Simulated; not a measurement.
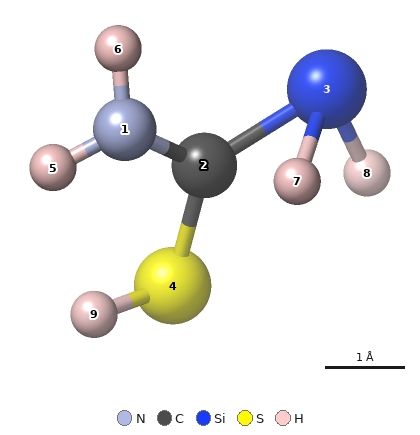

*The starting structure (ball-and-stick view, seen at a tilt; atoms are numbered from 1 in the order of the input).*

**Run report: CH$_{5}$NSSi, molecular dynamics (part 1 of 4)**

CH$_{5}$NSSi, computed with RKS PBE0/STO-3G.

It belongs to a series of runs on one base structure; here: dynamics from the highest image of the converged band. Figures and captions count atoms from 1; the log counts them from 0 in places.

**What the program printed**
```
Engine: dft, aarch64-unknown-linux-gnu
Functional definition: PBE0
  parameter a = 0.25
  parameter kappa = 0.804
  parameter beta = 0.06672455060314922
  exchange = (1 - a)*pbe_x(kappa = kappa, mu = beta*pi^2/3) + a*exact_x
  correlation = pbe_c(beta = beta)
451 factors; integrals over basis functions are off by at most 7.7e-6 eV
mean field evaluation 1: about -21063.4417 eV, gradient 1.4e1 eV
mean field evaluation 2: about -21063.4356 eV, gradient 1.6e1 eV
mean field evaluation 4: about -21064.1535 eV, gradient 6.3e-1 eV
mean field evaluation 8: about -21064.1382 eV, gradient 1.6e-2 eV
mean field -21064.13815978 eV, -774.0927995862 hartree, gradient 1.1e-5 eV, S^2 0.000000; 0 other end points of the search recorded, 0 dependent functions left out
the calculation of the forces begins
reference -21064.13817565 eV, -774.0928001694 hartree; 24, 24 occupied and 9, 9 virtual orbitals, 451 factors
md step     0: t =     0.00 fs  T =   100.0 K  F+E_penalty+E_count = -21064.13815978 eV  E_kin = 0.090482 eV  conserved = -21064.04767778 eV  (22 SCF iters)
these checks for a lower state are left out or cut short: starts, cluster_reference, orbital_swaps, neighbouring_geometries, increment
451 factors; integrals over basis functions are off by at most 7.7e-6 eV
mean field evaluation 16: about -21064.1343 eV, gradient 3.8e-1 eV
mean field -21064.13517544 eV, -774.0926899137 hartree, gradient 2.0e-5 eV, S^2 0.000000; 0 other end points of the search recorded, 0 dependent functions left out
the calculation of the forces begins
reference -21064.13519131 eV, -774.0926904970 hartree; 24, 24 occupied and 9, 9 virtual orbitals, 451 factors
md step     1: t =     0.50 fs  T =    96.8 K  F+E_penalty+E_count = -21064.13517544 eV  E_kin = 0.087572 eV  conserved = -21064.04760390 eV  (21 SCF iters)
[... from here on the SCF iterations and repeated set-up lines of each step are left out, up to the last step ...]
md step     2: t =     1.00 fs  T =    88.7 K  F+E_penalty+E_count = -21064.12762460 eV  E_kin = 0.080231 eV  conserved = -21064.04739348 eV  (21 SCF iters)
md step     3: t =     1.50 fs  T =    79.2 K  F+E_penalty+E_count = -21064.11877955 eV  E_kin = 0.071626 eV  conserved = -21064.04715338 eV  (20 SCF iters)
md step     4: t =     2.00 fs  T =    72.2 K  F+E_penalty+E_count = -21064.11233838 eV  E_kin = 0.065322 eV  conserved = -21064.04701649 eV  (21 SCF iters)
md step     5: t =     2.50 fs  T =    70.0 K  F+E_penalty+E_count = -21064.11040839 eV  E_kin = 0.063353 eV  conserved = -21064.04705493 eV  (21 SCF iters)
md step     6: t =     3.00 fs  T =    72.0 K  F+E_penalty+E_count = -21064.11241719 eV  E_kin = 0.065187 eV  conserved = -21064.04723032 eV  (21 SCF iters)
md step     7: t =     3.50 fs  T =    75.4 K  F+E_penalty+E_count = -21064.11567993 eV  E_kin = 0.068254 eV  conserved = -21064.04742556 eV  (21 SCF iters)
md step     8: t =     4.00 fs  T =    77.0 K  F+E_penalty+E_count = -21064.11716684 eV  E_kin = 0.069641 eV  conserved = -21064.04752629 eV  (22 SCF iters)
md step     9: t =     4.50 fs  T =    74.9 K  F+E_penalty+E_count = -21064.11526463 eV  E_kin = 0.067780 eV  conserved = -21064.04748485 eV  (21 SCF iters)
md step    10: t =     5.00 fs  T =    69.9 K  F+E_penalty+E_count = -21064.11054919 eV  E_kin = 0.063218 eV  conserved = -21064.04733094 eV  (21 SCF iters)
md step    11: t =     5.50 fs  T =    64.3 K  F+E_penalty+E_count = -21064.10536483 eV  E_kin = 0.058222 eV  conserved = -21064.04714241 eV  (22 SCF iters)
md step    12: t =     6.00 fs  T =    61.5 K  F+E_penalty+E_count = -21064.10263509 eV  E_kin = 0.055633 eV  conserved = -21064.04700164 eV  (21 SCF iters)
md step    13: t =     6.50 fs  T =    63.6 K  F+E_penalty+E_count = -21064.10455620 eV  E_kin = 0.057591 eV  conserved = -21064.04696505 eV  (22 SCF iters)
md step    14: t =     7.00 fs  T =    71.5 K  F+E_penalty+E_count = -21064.11170647 eV  E_kin = 0.064664 eV  conserved = -21064.04704262 eV  (22 SCF iters)
md step    15: t =     7.50 fs  T =    83.6 K  F+E_penalty+E_count = -21064.12288330 eV  E_kin = 0.075686 eV  conserved = -21064.04719701 eV  (22 SCF iters)
md step    16: t =     8.00 fs  T =    97.6 K  F+E_penalty+E_count = -21064.13569327 eV  E_kin = 0.088336 eV  conserved = -21064.04735729 eV  (22 SCF iters)
md step    17: t =     8.50 fs  T =   110.8 K  F+E_penalty+E_count = -21064.14767137 eV  E_kin = 0.100226 eV  conserved = -21064.04744522 eV  (28 SCF iters)
md step    18: t =     9.00 fs  T =   121.7 K  F+E_penalty+E_count = -21064.15750332 eV  E_kin = 0.110094 eV  conserved = -21064.04740917 eV  (28 SCF iters)
md step    19: t =     9.50 fs  T =   131.0 K  F+E_penalty+E_count = -21064.16580783 eV  E_kin = 0.118551 eV  conserved = -21064.04725654 eV  (25 SCF iters)
md step    20: t =    10.00 fs  T =   141.4 K  F+E_penalty+E_count = -21064.17498954 eV  E_kin = 0.127926 eV  conserved = -21064.04706397 eV  (29 SCF iters)
md step    21: t =    10.50 fs  T =   155.9 K  F+E_penalty+E_count = -21064.18804321 eV  E_kin = 0.141101 eV  conserved = -21064.04694267 eV  (29 SCF iters)
md step    22: t =    11.00 fs  T =   176.7 K  F+E_penalty+E_count = -21064.20685316 eV  E_kin = 0.159883 eV  conserved = -21064.04697024 eV  (29 SCF iters)
md step    23: t =    11.50 fs  T =   203.2 K  F+E_penalty+E_count = -21064.23103197 eV  E_kin = 0.183899 eV  conserved = -21064.04713289 eV  (29 SCF iters)
md step    24: t =    12.00 fs  T =   233.0 K  F+E_penalty+E_count = -21064.25813241 eV  E_kin = 0.210799 eV  conserved = -21064.04733341 eV  (28 SCF iters)
md step    25: t =    12.50 fs  T =   262.7 K  F+E_penalty+E_count = -21064.28511638 eV  E_kin = 0.237658 eV  conserved = -21064.04745868 eV  (28 SCF iters)
md step    26: t =    13.00 fs  T =   290.3 K  F+E_penalty+E_count = -21064.31008902 eV  E_kin = 0.262641 eV  conserved = -21064.04744775 eV  (27 SCF iters)
md step    27: t =    13.50 fs  T =   316.0 K  F+E_penalty+E_count = -21064.33324455 eV  E_kin = 0.285924 eV  conserved = -21064.04732039 eV  (29 SCF iters)
md step    28: t =    14.00 fs  T =   342.0 K  F+E_penalty+E_count = -21064.35660159 eV  E_kin = 0.309449 eV  conserved = -21064.04715283 eV  (29 SCF iters)
md step    29: t =    14.50 fs  T =   371.1 K  F+E_penalty+E_count = -21064.38285513 eV  E_kin = 0.335823 eV  conserved = -21064.04703167 eV  (29 SCF iters)
md step    30: t =    15.00 fs  T =   405.6 K  F+E_penalty+E_count = -21064.41402769 eV  E_kin = 0.367011 eV  conserved = -21064.04701666 eV  (29 SCF iters)
md step    31: t =    15.50 fs  T =   445.8 K  F+E_penalty+E_count = -21064.45053100 eV  E_kin = 0.403412 eV  conserved = -21064.04711886 eV  (29 SCF iters)
md step    32: t =    16.00 fs  T =   490.3 K  F+E_penalty+E_count = -21064.49096829 eV  E_kin = 0.443664 eV  conserved = -21064.04730449 eV  (29 SCF iters)
md step    33: t =    16.50 fs  T =   536.2 K  F+E_penalty+E_count = -21064.53265802 eV  E_kin = 0.485148 eV  conserved = -21064.04750983 eV  (29 SCF iters)
md step    34: t =    17.00 fs  T =   580.2 K  F+E_penalty+E_count = -21064.57263466 eV  E_kin = 0.524971 eV  conserved = -21064.04766333 eV  (29 SCF iters)
md step    35: t =    17.50 fs  T =   620.1 K  F+E_penalty+E_count = -21064.60876265 eV  E_kin = 0.561051 eV  conserved = -21064.04771203 eV  (29 SCF iters)
md step    36: t =    18.00 fs  T =   655.3 K  F+E_penalty+E_count = -21064.64054916 eV  E_kin = 0.592904 eV  conserved = -21064.04764490 eV  (28 SCF iters)
md step    37: t =    18.50 fs  T =   687.2 K  F+E_penalty+E_count = -21064.66927109 eV  E_kin = 0.621760 eV  conserved = -21064.04751098 eV  (25 SCF iters)
md step    38: t =    19.00 fs  T =   718.1 K  F+E_penalty+E_count = -21064.69719571 eV  E_kin = 0.649794 eV  conserved = -21064.04740219 eV  (28 SCF iters)
md step    39: t =    19.50 fs  T =   750.1 K  F+E_penalty+E_count = -21064.72614713 eV  E_kin = 0.678740 eV  conserved = -21064.04740693 eV  (28 SCF iters)
md step    40: t =    20.00 fs  T =   783.2 K  F+E_penalty+E_count = -21064.75617633 eV  E_kin = 0.708629 eV  conserved = -21064.04754765 eV  (28 SCF iters)
md step    41: t =    20.50 fs  T =   815.1 K  F+E_penalty+E_count = -21064.78524050 eV  E_kin = 0.737481 eV  conserved = -21064.04775951 eV  (29 SCF iters)
md step    42: t =    21.00 fs  T =   842.4 K  F+E_penalty+E_count = -21064.81019529 eV  E_kin = 0.762265 eV  conserved = -21064.04792998 eV  (29 SCF iters)
md step    43: t =    21.50 fs  T =   862.6 K  F+E_penalty+E_count = -21064.82849197 eV  E_kin = 0.780519 eV  conserved = -21064.04797330 eV  (29 SCF iters)
md step    44: t =    22.00 fs  T =   874.9 K  F+E_penalty+E_count = -21064.83949737 eV  E_kin = 0.791621 eV  conserved = -21064.04787687 eV  (29 SCF iters)
md step    45: t =    22.50 fs  T =   880.9 K  F+E_penalty+E_count = -21064.84471253 eV  E_kin = 0.797013 eV  conserved = -21064.04769928 eV  (29 SCF iters)
md step    46: t =    23.00 fs  T =   883.5 K  F+E_penalty+E_count = -21064.84691421 eV  E_kin = 0.799388 eV  conserved = -21064.04752637 eV  (29 SCF iters)
md step    47: t =    23.50 fs  T =   885.7 K  F+E_penalty+E_count = -21064.84883609 eV  E_kin = 0.801409 eV  conserved = -21064.04742714 eV  (28 SCF iters)
md step    48: t =    24.00 fs  T =   889.3 K  F+E_penalty+E_count = -21064.85208709 eV  E_kin = 0.804660 eV  conserved = -21064.04742750 eV  (29 SCF iters)
md step    49: t =    24.50 fs  T =   894.3 K  F+E_penalty+E_count = -21064.85672540 eV  E_kin = 0.809216 eV  conserved = -21064.04750983 eV  (29 SCF iters)
md step    50: t =    25.00 fs  T =   899.5 K  F+E_penalty+E_count = -21064.86151542 eV  E_kin = 0.813887 eV  conserved = -21064.04762843 eV  (29 SCF iters)
md step    51: t =    25.50 fs  T =   902.9 K  F+E_penalty+E_count = -21064.86464521 eV  E_kin = 0.816918 eV  conserved = -21064.04772698 eV  (29 SCF iters)
md step    52: t =    26.00 fs  T =   902.8 K  F+E_penalty+E_count = -21064.86462321 eV  E_kin = 0.816870 eV  conserved = -21064.04775313 eV  (29 SCF iters)
md step    53: t =    26.50 fs  T =   899.0 K  F+E_penalty+E_count = -21064.86108807 eV  E_kin = 0.813409 eV  conserved = -21064.04767858 eV  (29 SCF iters)
md step    54: t =    27.00 fs  T =   892.7 K  F+E_penalty+E_count = -21064.85522448 eV  E_kin = 0.807706 eV  conserved = -21064.04751884 eV  (29 SCF iters)
md step    55: t =    27.50 fs  T =   886.5 K  F+E_penalty+E_count = -21064.84948068 eV  E_kin = 0.802140 eV  conserved = -21064.04734053 eV  (24 SCF iters)
md step    56: t =    28.00 fs  T =   883.4 K  F+E_penalty+E_count = -21064.84650966 eV  E_kin = 0.799274 eV  conserved = -21064.04723540 eV  (29 SCF iters)
md step    57: t =    28.50 fs  T =   884.7 K  F+E_penalty+E_count = -21064.84777542 eV  E_kin = 0.800516 eV  conserved = -21064.04725987 eV  (29 SCF iters)
md step    58: t =    29.00 fs  T =   890.1 K  F+E_penalty+E_count = -21064.85272326 eV  E_kin = 0.805336 eV  conserved = -21064.04738700 eV  (29 SCF iters)
md step    59: t =    29.50 fs  T =   897.1 K  F+E_penalty+E_count = -21064.85921144 eV  E_kin = 0.811693 eV  conserved = -21064.04751855 eV  (29 SCF iters)
md step    60: t =    30.00 fs  T =   903.4 K  F+E_penalty+E_count = -21064.86500936 eV  E_kin = 0.817455 eV  conserved = -21064.04755393 eV  (29 SCF iters)
md step    61: t =    30.50 fs  T =   908.3 K  F+E_penalty+E_count = -21064.86933072 eV  E_kin = 0.821868 eV  conserved = -21064.04746224 eV  (29 SCF iters)
md step    62: t =    31.00 fs  T =   913.0 K  F+E_penalty+E_count = -21064.87335107 eV  E_kin = 0.826056 eV  conserved = -21064.04729540 eV  (29 SCF iters)
md step    63: t =    31.50 fs  T =   919.9 K  F+E_penalty+E_count = -21064.87946511 eV  E_kin = 0.832318 eV  conserved = -21064.04714669 eV  (29 SCF iters)
md step    64: t =    32.00 fs  T =   931.5 K  F+E_penalty+E_count = -21064.88989104 eV  E_kin = 0.842801 eV  conserved = -21064.04709029 eV  (29 SCF iters)
md step    65: t =    32.50 fs  T =   948.7 K  F+E_penalty+E_count = -21064.90552769 eV  E_kin = 0.858384 eV  conserved = -21064.04714401 eV  (28 SCF iters)
md step    66: t =    33.00 fs  T =   970.8 K  F+E_penalty+E_count = -21064.92563143 eV  E_kin = 0.878356 eV  conserved = -21064.04727557 eV  (28 SCF iters)
md step    67: t =    33.50 fs  T =   995.6 K  F+E_penalty+E_count = -21064.94828365 eV  E_kin = 0.900857 eV  conserved = -21064.04742627 eV  (28 SCF iters)
md step    68: t =    34.00 fs  T =  1020.9 K  F+E_penalty+E_count = -21064.97127621 eV  E_kin = 0.923737 eV  conserved = -21064.04753916 eV  (28 SCF iters)
md step    69: t =    34.50 fs  T =  1044.9 K  F+E_penalty+E_count = -21064.99299933 eV  E_kin = 0.945425 eV  conserved = -21064.04757451 eV  (27 SCF iters)
md step    70: t =    35.00 fs  T =  1067.1 K  F+E_penalty+E_count = -21065.01305438 eV  E_kin = 0.965533 eV  conserved = -21064.04752185 eV  (27 SCF iters)
md step    71: t =    35.50 fs  T =  1088.6 K  F+E_penalty+E_count = -21065.03238310 eV  E_kin = 0.984972 eV  conserved = -21064.04741159 eV  (27 SCF iters)
md step    72: t =    36.00 fs  T =  1111.2 K  F+E_penalty+E_count = -21065.05275361 eV  E_kin = 1.005439 eV  conserved = -21064.04731424 eV  (23 SCF iters)
md step    73: t =    36.50 fs  T =  1136.5 K  F+E_penalty+E_count = -21065.07565998 eV  E_kin = 1.028351 eV  conserved = -21064.04730861 eV  (27 SCF iters)
md step    74: t =    37.00 fs  T =  1164.5 K  F+E_penalty+E_count = -21065.10113024 eV  E_kin = 1.053700 eV  conserved = -21064.04742987 eV  (27 SCF iters)
md step    75: t =    37.50 fs  T =  1193.2 K  F+E_penalty+E_count = -21065.12723165 eV  E_kin = 1.079599 eV  conserved = -21064.04763243 eV  (27 SCF iters)
md step    76: t =    38.00 fs  T =  1219.0 K  F+E_penalty+E_count = -21065.15078238 eV  E_kin = 1.102969 eV  conserved = -21064.04781323 eV  (27 SCF iters)
md step    77: t =    38.50 fs  T =  1239.0 K  F+E_penalty+E_count = -21065.16892149 eV  E_kin = 1.121040 eV  conserved = -21064.04788119 eV  (27 SCF iters)
md step    78: t =    39.00 fs  T =  1251.8 K  F+E_penalty+E_count = -21065.18049856 eV  E_kin = 1.132679 eV  conserved = -21064.04781968 eV  (27 SCF iters)
md step    79: t =    39.50 fs  T =  1258.4 K  F+E_penalty+E_count = -21065.18635905 eV  E_kin = 1.138669 eV  conserved = -21064.04769034 eV  (27 SCF iters)
md step    80: t =    40.00 fs  T =  1260.9 K  F+E_penalty+E_count = -21065.18844588 eV  E_kin = 1.140862 eV  conserved = -21064.04758429 eV  (27 SCF iters)
md step    81: t =    40.50 fs  T =  1260.9 K  F+E_penalty+E_count = -21065.18844718 eV  E_kin = 1.140890 eV  conserved = -21064.04755747 eV  (27 SCF iters)
md step    82: t =    41.00 fs  T =  1259.1 K  F+E_penalty+E_count = -21065.18690692 eV  E_kin = 1.139298 eV  conserved = -21064.04760855 eV  (27 SCF iters)
md step    83: t =    41.50 fs  T =  1254.9 K  F+E_penalty+E_count = -21065.18320310 eV  E_kin = 1.135498 eV  conserved = -21064.04770532 eV  (27 SCF iters)
md step    84: t =    42.00 fs  T =  1247.0 K  F+E_penalty+E_count = -21065.17611180 eV  E_kin = 1.128335 eV  conserved = -21064.04777647 eV  (27 SCF iters)
md step    85: t =    42.50 fs  T =  1234.3 K  F+E_penalty+E_count = -21065.16461307 eV  E_kin = 1.116827 eV  conserved = -21064.04778636 eV  (27 SCF iters)
md step    86: t =    43.00 fs  T =  1216.5 K  F+E_penalty+E_count = -21065.14843946 eV  E_kin = 1.100695 eV  conserved = -21064.04774474 eV  (26 SCF iters)
md step    87: t =    43.50 fs  T =  1194.2 K  F+E_penalty+E_count = -21065.12823034 eV  E_kin = 1.080581 eV  conserved = -21064.04764908 eV  (27 SCF iters)
md step    88: t =    44.00 fs  T =  1169.2 K  F+E_penalty+E_count = -21065.10544258 eV  E_kin = 1.057914 eV  conserved = -21064.04752836 eV  (27 SCF iters)
md step    89: t =    44.50 fs  T =  1143.3 K  F+E_penalty+E_count = -21065.08186648 eV  E_kin = 1.034437 eV  conserved = -21064.04742979 eV  (27 SCF iters)
md step    90: t =    45.00 fs  T =  1117.9 K  F+E_penalty+E_count = -21065.05889636 eV  E_kin = 1.011497 eV  conserved = -21064.04739891 eV  (23 SCF iters)
md step    91: t =    45.50 fs  T =  1093.5 K  F+E_penalty+E_count = -21065.03684911 eV  E_kin = 0.989399 eV  conserved = -21064.04745040 eV  (26 SCF iters)
md step    92: t =    46.00 fs  T =  1069.0 K  F+E_penalty+E_count = -21065.01476810 eV  E_kin = 0.967218 eV  conserved = -21064.04754973 eV  (26 SCF iters)
md step    93: t =    46.50 fs  T =  1042.6 K  F+E_penalty+E_count = -21064.99097349 eV  E_kin = 0.943342 eV  conserved = -21064.04763163 eV  (27 SCF iters)
md step    94: t =    47.00 fs  T =  1012.9 K  F+E_penalty+E_count = -21064.96411883 eV  E_kin = 0.916474 eV  conserved = -21064.04764484 eV  (26 SCF iters)
md step    95: t =    47.50 fs  T =   979.8 K  F+E_penalty+E_count = -21064.93405987 eV  E_kin = 0.886505 eV  conserved = -21064.04755438 eV  (27 SCF iters)
md step    96: t =    48.00 fs  T =   944.6 K  F+E_penalty+E_count = -21064.90207481 eV  E_kin = 0.854649 eV  conserved = -21064.04742568 eV  (27 SCF iters)
md step    97: t =    48.50 fs  T =   909.3 K  F+E_penalty+E_count = -21064.87007774 eV  E_kin = 0.822745 eV  conserved = -21064.04733287 eV  (27 SCF iters)
md step    98: t =    49.00 fs  T =   875.5 K  F+E_penalty+E_count = -21064.83952525 eV  E_kin = 0.792199 eV  conserved = -21064.04732583 eV  (27 SCF iters)
md step    99: t =    49.50 fs  T =   843.5 K  F+E_penalty+E_count = -21064.81064659 eV  E_kin = 0.763243 eV  conserved = -21064.04740327 eV  (27 SCF iters)
md step   100: t =    50.00 fs  T =   812.2 K  F+E_penalty+E_count = -21064.78243324 eV  E_kin = 0.734913 eV  conserved = -21064.04752027 eV  (27 SCF iters)
md step   101: t =    50.50 fs  T =   779.9 K  F+E_penalty+E_count = -21064.75328259 eV  E_kin = 0.705662 eV  conserved = -21064.04762037 eV  (27 SCF iters)
md step   102: t =    51.00 fs  T =   745.1 K  F+E_penalty+E_count = -21064.72184168 eV  E_kin = 0.674178 eV  conserved = -21064.04766319 eV  (27 SCF iters)
md step   103: t =    51.50 fs  T =   707.3 K  F+E_penalty+E_count = -21064.68762806 eV  E_kin = 0.639993 eV  conserved = -21064.04763539 eV  (28 SCF iters)
md step   104: t =    52.00 fs  T =   667.2 K  F+E_penalty+E_count = -21064.65124205 eV  E_kin = 0.603694 eV  conserved = -21064.04754806 eV  (27 SCF iters)
md step   105: t =    52.50 fs  T =   626.4 K  F+E_penalty+E_count = -21064.61419040 eV  E_kin = 0.566760 eV  conserved = -21064.04743020 eV  (27 SCF iters)
md step   106: t =    53.00 fs  T =   587.0 K  F+E_penalty+E_count = -21064.57841835 eV  E_kin = 0.531096 eV  conserved = -21064.04732211 eV  (27 SCF iters)
md step   107: t =    53.50 fs  T =   550.8 K  F+E_penalty+E_count = -21064.54566310 eV  E_kin = 0.498397 eV  conserved = -21064.04726620 eV  (27 SCF iters)
md step   108: t =    54.00 fs  T =   518.9 K  F+E_penalty+E_count = -21064.51679248 eV  E_kin = 0.469501 eV  conserved = -21064.04729107 eV  (24 SCF iters)
md step   109: t =    54.50 fs  T =   490.7 K  F+E_penalty+E_count = -21064.49138326 eV  E_kin = 0.443991 eV  conserved = -21064.04739238 eV  (27 SCF iters)
md step   110: t =    55.00 fs  T =   464.5 K  F+E_penalty+E_count = -21064.46781683 eV  E_kin = 0.420291 eV  conserved = -21064.04752580 eV  (28 SCF iters)
md step   111: t =    55.50 fs  T =   438.1 K  F+E_penalty+E_count = -21064.44399517 eV  E_kin = 0.396375 eV  conserved = -21064.04762001 eV  (28 SCF iters)
md step   112: t =    56.00 fs  T =   409.8 K  F+E_penalty+E_count = -21064.41845051 eV  E_kin = 0.370838 eV  conserved = -21064.04761210 eV  (28 SCF iters)
md step   113: t =    56.50 fs  T =   380.0 K  F+E_penalty+E_count = -21064.39130323 eV  E_kin = 0.343816 eV  conserved = -21064.04748675 eV  (27 SCF iters)
```

Timing: the PBE0/STO-3G dynamics run behind this (9 atoms in its input) took 5.7 min of wall time on one thread of Arm Neoverse V1, with a peak memory of 0.09 GiB. Command: `dft run input.yaml --threads 1 --pin off --max-ram 2048MiB --backend cpu --events-out ev --progress --plain --runs-dir out`. The host was shared with other jobs. The program was a development build.
